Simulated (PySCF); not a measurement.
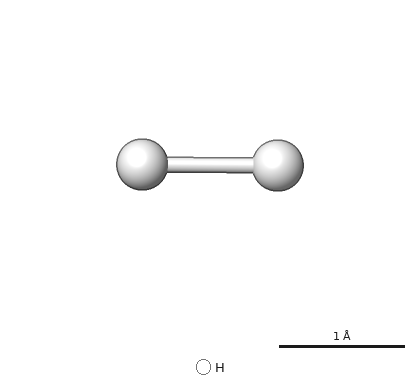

A diatomic species, drawn at its B2PLYP/def2-SVPD (UKS) bond length. The species has charge +1 and is a spin doublet. Singly occupied orbitals: σ↑. Program: PySCF 2.14.0; H def2-SVPD; non-relativistic.

Give the equilibrium distance, the harmonic wavenumber and the dissociation energy to ground-configuration atoms with B2PLYP/def2-SVPD (UKS); B3LYP/def2-SVPD (UKS); HF/def2-SVPD (UHF); LC-wPBE/def2-SVPD (UKS); PBE/def2-SVPD (UKS); PBE0/def2-SVPD (UKS); r2SCAN/def2-SVPD (UKS).

The species is H2(+).

| level | r_e (Å) | ω_e (cm⁻¹) | D_e (eV) |
| --- | --- | --- | --- |
| B2PLYP/def2-SVPD (UKS) | 1.089 | 2215 | 2.86 |
| B3LYP/def2-SVPD (UKS) | 1.119 | 2048 | 2.93 |
| HF/def2-SVPD (UHF) | 1.055 | 2417 | 2.77 |
| LC-wPBE/def2-SVPD (UKS) | 1.102 | 2190 | 2.92 |
| PBE/def2-SVPD (UKS) | 1.137 | 1959 | 2.99 |
| PBE0/def2-SVPD (UKS) | 1.109 | 2110 | 2.93 |
| r2SCAN/def2-SVPD (UKS) | 1.105 | 2108 | 2.93 |
